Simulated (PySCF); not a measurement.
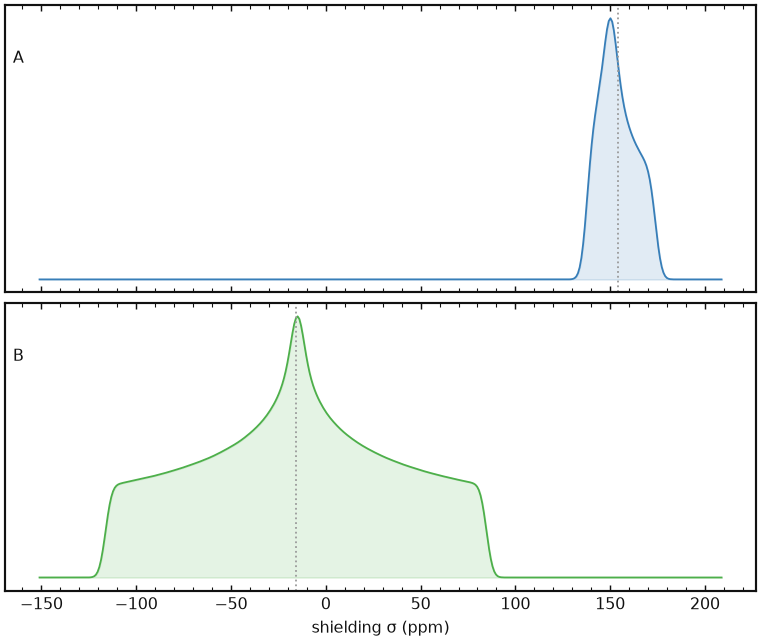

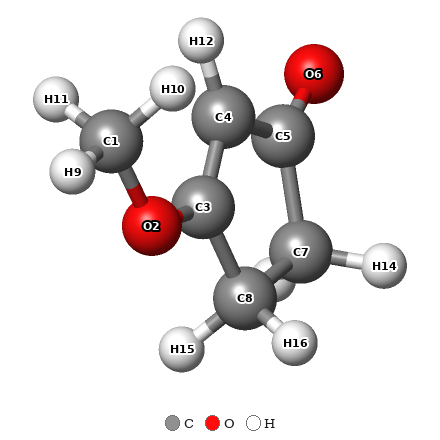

Static powder patterns (¹³C) from GIAO shielding tensors of C₆H₈O₂, SMILES COC1=CC(=O)CC1, PBE0/pcSseg-1 (IEF-PCM acetone) in PySCF 2.14.0, at a PBE0-D3(BJ)/def2-SVP geometry (no frequency check); absolute shielding, one fixed geometry of the isolated molecule without any motion, no dipolar terms. The dotted line is the isotropic value; skew is 3(σiso − σ22)/span.

### The panels belong to C3 and C8. Which is which?

panel A: C8, σ11, σ22, σ33 = 138, 150, 174 ppm, isotropic 154, span 36 ppm, skew 0.31; panel B: C3, σ11, σ22, σ33 = −116, −15, 85 ppm, isotropic −15, span 201 ppm, skew −0.01.

Note: one conformer of a flexible molecule.

Cost: the PBE0/pcSseg-1 NMR shielding run behind this (16 atoms in its input) took 23 s (wall time) on one thread of Intel Xeon Platinum 8488C, with a peak memory of 0.95 GiB. The host was shared with other jobs.
